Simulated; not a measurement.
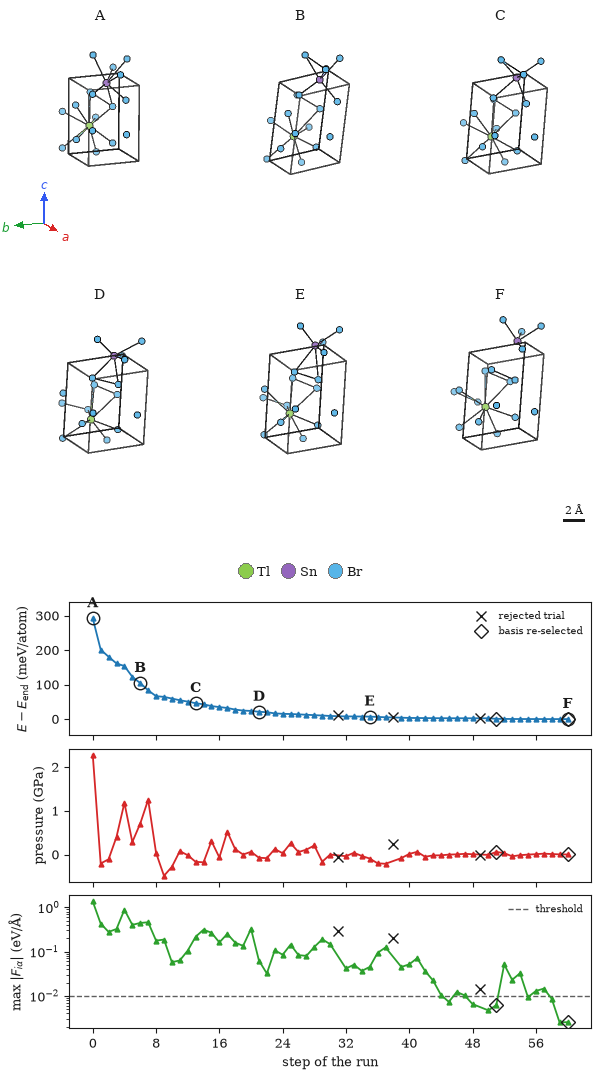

Frames of a relaxation of solid TlSnBr$_{5}$ (built on the SiSnPd5-123 type type), marked on the history of the run. Style: ball-and-stick. Shown: the cell of the calculation, from a free direction.

Case: shaken.

All numbers below come from DFT, PBEsol, plane waves, PAW.

Input file:
```yaml
crystal:
  lattice:
    - [5.1521760544, -0.0462769677, 0.0244113388]
    - [-0.0462769677, 5.1699971865, -0.0174064883]
    - [0.0357225236, -0.0254719208, 7.5257524448]
  atoms:
    - { symbol: Tl, position: [-0.0251273267, -0.0225809082, 0.5263491618] }
    - { symbol: Sn, position: [0.4756766647, 0.4434892838, -0.0254401933] }
    - { symbol: Br, position: [-0.0142462476, -0.032150658, -0.0259124392] }
    - { symbol: Br, position: [0.530732645, 0.076012272, 0.7346326912] }
    - { symbol: Br, position: [0.0084455016, 0.530386667, 0.7581570671] }
    - { symbol: Br, position: [0.5141560804, 0.0515288348, 0.2751615562] }
    - { symbol: Br, position: [0.0081166927, 0.5259146525, 0.2759540628] }
kpoints:
  mp_grid: { grid: [4, 4, 2] }
hamiltonian:
  xc: pbesol
scf:
  occupations: { method: fermi_dirac, width: 0.05 }
relax:
  f_tol: 0.01
  cell: {}
  max_steps: 120
```

Run as
```bash
dft run input.yaml --threads 4 --pin off --max-ram 4608MiB --backend cpu --events-out ev --progress --plain --runs-dir out
```

What happens along the run?

After 55 accepted moves (60 points after the start) the energy has fallen by 292 meV per atom. Largest force component: 1.4 eV/Å at the start, 0.0025 eV/Å at the end. Pressure: 2.28 GPa at the start and 0.00 GPa at the end. The line search rejected the trial steps at points 31, 38, 49 of the run, counted from 0. The SCF was repeated twice at an unchanged geometry on a basis and grid sized afresh for the cell, which shifted the energy by 1.6 meV per atom at most. The atom that moves furthest relative to the cell is Sn2 (1.58 Å roughly along [−1 −2 2]). Largest moves by element: Sn 1.58 Å, Br 1.56 Å, Tl 0.26 Å. The drawn cell changes as follows: a 5.152 → 4.863 Å (−5.6 %), b 5.170 → 5.791 Å (+12.0 %), c 7.526 → 8.460 Å (+12.4 %), α 90.4° → 99.1°, β 89.5° → 90.1°, γ 91.0° → 90.1°; the volume changes by +17.4 %. Among the contacts that change: Sn2–Br5 3.205 → 5.498 Å, Br3–Br7 3.237 → 5.182 Å, Tl1–Br5 3.342 → 4.488 Å, Br4–Br5 3.606 → 2.475 Å. Near contacts open, among them: Sn2–Br4 (2.63 → 3.76 Å). Among the angles between lasting bonds that change: Tl1–Br6–Sn2 127.2° → 109.4°, Br4–Tl1–Br6 71.8° → 74.9°. The space group stays P1 (No. 1). Cost: 3.6 min on 4 threads of Arm Neoverse V1, on a shared host, peak memory 0.59 GiB. Energy changes below include the shifts from bases selected anew. From step 0 to 6: Sn2 moves most (0.78 Å), volume +10.1 %, energy −188 meV per atom. From step 6 to 13: Br4 moves most (0.96 Å), volume +8.4 %, energy −58.5 meV per atom. From step 13 to 21: Br4 moves most (0.74 Å), volume −2.3 %, energy −24.9 meV per atom. From step 21 to 35: Sn2 moves most (0.47 Å), volume +1.8 %, energy −14.0 meV per atom. From step 35 to 60: Br4 moves most (0.52 Å), volume −1.0 %, energy −7.2 meV per atom.

| step | E − E(0), meV/atom | largest force component, eV/Å | pressure, GPa | volume, Å³/atom | note |
| --- | --- | --- | --- | --- | --- |
| 0 | 0.00 | 1.3559 | 2.28 | 28.634 |  |
| 1 | -90.97 | 0.4287 | -0.20 | 29.441 |  |
| 2 | -111.51 | 0.2788 | -0.11 | 29.325 |  |
| 3 | -130.94 | 0.3242 | 0.40 | 29.309 |  |
| 4 | -138.52 | 0.8853 | 1.18 | 29.657 |  |
| 5 | -169.75 | 0.4022 | 0.29 | 30.852 |  |
| 6 | -187.91 | 0.4440 | 0.71 | 31.526 |  |
| 7 | -209.01 | 0.4600 | 1.25 | 32.434 |  |
| 8 | -225.92 | 0.1769 | 0.04 | 32.923 |  |
| 9 | -227.96 | 0.1870 | -0.48 | 34.843 |  |
| 10 | -232.83 | 0.0575 | -0.28 | 34.089 |  |
| 13 | -246.37 | 0.2164 | -0.16 | 34.167 |  |
| 15 | -254.72 | 0.2668 | 0.31 | 33.285 |  |
| 18 | -264.90 | 0.1598 | 0.12 | 32.905 |  |
| 21 | -271.26 | 0.0628 | -0.07 | 33.378 |  |
| 23 | -275.84 | 0.1073 | 0.13 | 32.841 |  |
| 26 | -278.69 | 0.0832 | 0.06 | 33.228 |  |
| 28 | -281.04 | 0.1273 | 0.21 | 33.549 |  |
| 31 | -282.00 | 0.2959 | -0.06 | 34.049 | rejected |
| 34 | -284.94 | 0.0365 | -0.03 | 33.958 |  |
| 36 | -286.19 | 0.0937 | -0.20 | 33.987 |  |
| 39 | -288.42 | 0.0449 | -0.08 | 33.958 |  |
| 42 | -289.55 | 0.0363 | -0.05 | 33.979 |  |
| 44 | -289.88 | 0.0105 | -0.02 | 33.729 |  |
| 47 | -290.03 | 0.0102 | 0.02 | 33.509 |  |
| 49 | -290.03 | 0.0142 | -0.01 | 33.501 | rejected |
| 52 | -291.89 | 0.0511 | 0.03 | 33.864 |  |
| 55 | -292.30 | 0.0093 | 0.00 | 33.742 |  |
| 57 | -292.39 | 0.0146 | 0.02 | 33.647 |  |
| 60 | -292.45 | 0.0025 | 0.00 | 33.608 | same geometry, new basis |
